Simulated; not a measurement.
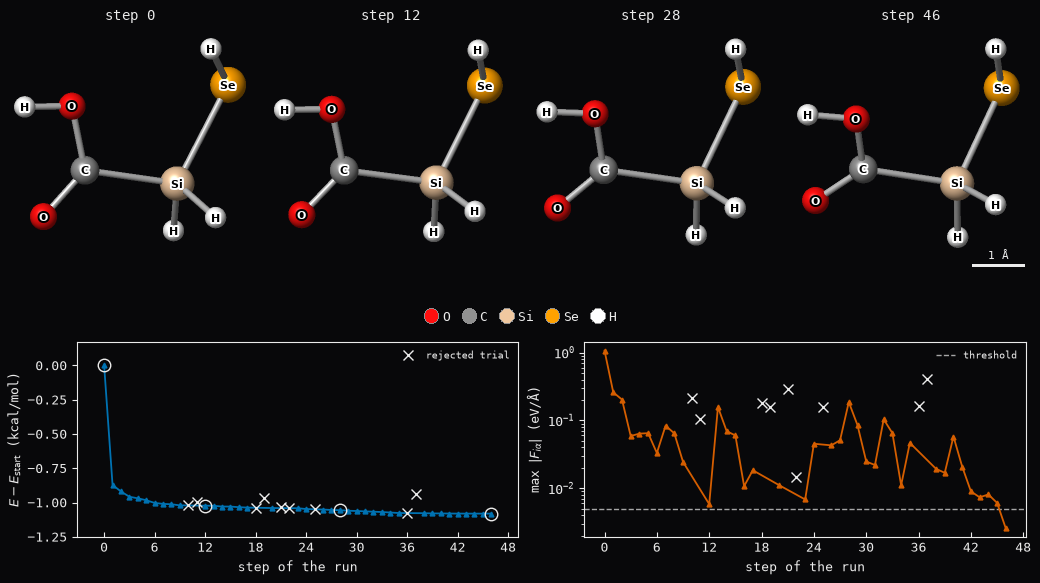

Frames of a relaxation of CH$_{4}$O$_{2}$SeSi, marked on the history of the run. A ball-and-stick model, seen at a tilt.

The start comes from PBE-D4/def2-SVP.

These are results of RKS PBE0-D4/def2-TZVP, not measurements.

The input:
```yaml
crystal:
  periodic: [false, false, false]
  atoms:
    - {symbol: O, position_ang: [1.767625, -1.365871, 0.295671]}
    - {symbol: C, position_ang: [0.946877, -0.470062, 0.357336]}
    - {symbol: O, position_ang: [1.062242, 0.592473, 1.192229]}
    - {symbol: Si, position_ang: [-0.606168, -0.403824, -0.803535]}
    - {symbol: Se, position_ang: [-2.334470, 0.849568, 0.038975]}
    - {symbol: H, position_ang: [1.904328, 0.458446, 1.690222]}
    - {symbol: H, position_ang: [-0.096973, 0.094294, -2.128889]}
    - {symbol: H, position_ang: [-1.127705, -1.800509, -0.949932]}
    - {symbol: H, position_ang: [-1.427155, 1.999185, 0.290724]}
basis:
  gaussian: {orbitals: def2-TZVP}
hamiltonian: {xc: pbe0, dispersion: d4}
relax: {f_tol: 0.005, max_steps: 150}
```

Run as
```bash
dft run in.yaml --threads 4 --pin off --events-out ev --progress --plain --max-ram 10444MiB
```

Question: What happens along the run?

Answer: The atom that moves furthest after the best rigid fit is O1 (0.68 Å). Largest moves by element: O 0.68 Å, H 0.29 Å, Se 0.21 Å, C 0.10 Å, Si 0.06 Å. Near-neighbour distances that change, for instance: Si4–Se5 2.295 → 2.271 Å, Si4–H7 1.505 → 1.483 Å, Se5–H9 1.486 → 1.469 Å, C2–Si4 1.940 → 1.923 Å. Bond angles that change, for instance: C2–Si4–Se5 113.7° → 110.9°, C2–Si4–H7 105.5° → 108.0°, O1–C2–Si4 122.3° → 124.6°. Among other motions, groups turn about C2–Si4 by about 40°. Over 37 accepted moves (46 points after the start) the energy falls by 1.08 kcal/mol. Largest force component: 1.1 eV/Å at the start, 0.0026 eV/Å at the end. The line search rejected the trial steps at points 10, 11, 18, 19, 21, 22, 25, 36 and more of the run, counted from 0. From step 0 to 12: O1 moves most (0.16 Å), energy −1.02 kcal/mol. From step 12 to 28: O1 moves most (0.29 Å), energy −0.03 kcal/mol. From step 28 to 46: O1 moves most (0.24 Å), energy −0.03 kcal/mol.

| step | E − E(0), kcal/mol | largest force component, eV/Å | note |
| --- | --- | --- | --- |
| 0 | 0.00 | 1.0667 |  |
| 1 | -0.87 | 0.2594 |  |
| 2 | -0.92 | 0.2029 |  |
| 3 | -0.96 | 0.0589 |  |
| 4 | -0.97 | 0.0639 |  |
| 5 | -0.98 | 0.0649 |  |
| 6 | -1.00 | 0.0331 |  |
| 7 | -1.01 | 0.0837 |  |
| 8 | -1.01 | 0.0645 |  |
| 9 | -1.02 | 0.0245 |  |
| 10 | -1.02 | 0.2144 | rejected |
| 12 | -1.02 | 0.0058 |  |
| 14 | -1.03 | 0.0695 |  |
| 16 | -1.03 | 0.0107 |  |
| 18 | -1.04 | 0.1801 | rejected |
| 19 | -0.96 | 0.1569 | rejected |
| 21 | -1.03 | 0.2946 | rejected |
| 23 | -1.04 | 0.0068 |  |
| 25 | -1.05 | 0.1557 | rejected |
| 27 | -1.05 | 0.0511 |  |
| 29 | -1.06 | 0.0851 |  |
| 31 | -1.06 | 0.0220 |  |
| 33 | -1.07 | 0.0649 |  |
| 35 | -1.08 | 0.0467 |  |
| 37 | -0.94 | 0.4107 | rejected |
| 38 | -1.08 | 0.0194 |  |
| 40 | -1.08 | 0.0579 |  |
| 42 | -1.08 | 0.0090 |  |
| 44 | -1.08 | 0.0081 |  |
| 46 | -1.08 | 0.0026 |  |

Timing: the PBE0-D4/def2-TZVP relaxation behind this (9 atoms in its input) took 2.8 min on 4 threads of Arm Neoverse V2. The host was shared, and the program was a development build.
